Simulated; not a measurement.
# The potential across Pt(531)

A slab of Pt(531) between vacuum on both sides (PBE, 14 × 14 k-points in the plane). The curve is the electrostatic potential energy of an electron, averaged over planes parallel to the surface; zero is the Fermi level.

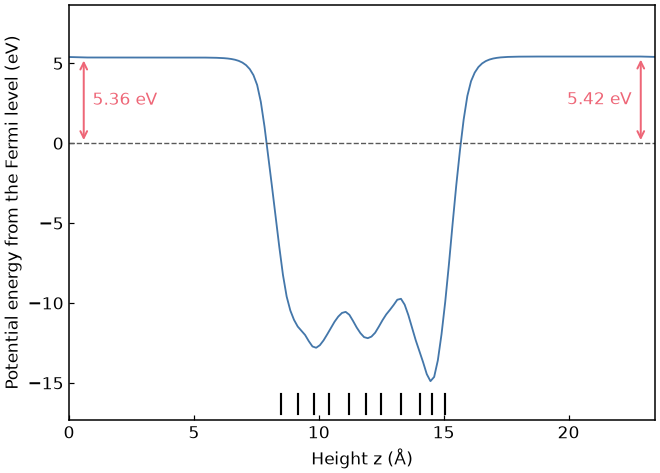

Away from the slab the potential is flat, and its height above the Fermi level is the work function: 5.42 eV on the upper face and 5.36 eV on the lower one. The difference of 0.06 eV is the step that the slab's dipole makes between its two sides. The ticks at the foot mark the 11 atomic layers, 6.6 Å from the first to the last. Near the lower face the layers keep the bulk's spacing, near the upper one they are relaxed. Near the atoms the curve depends on how their cores are smoothed; only its flat parts count here.

Unless a measurement is named, the values are calculated.

Cost of the run (SCF and DOS, PBE, Pt, 11 atoms, k-mesh 14×14×1, cutoff 420 eV): 5.3 min of wall time on 4 threads of Arm Neoverse V1, shared host.
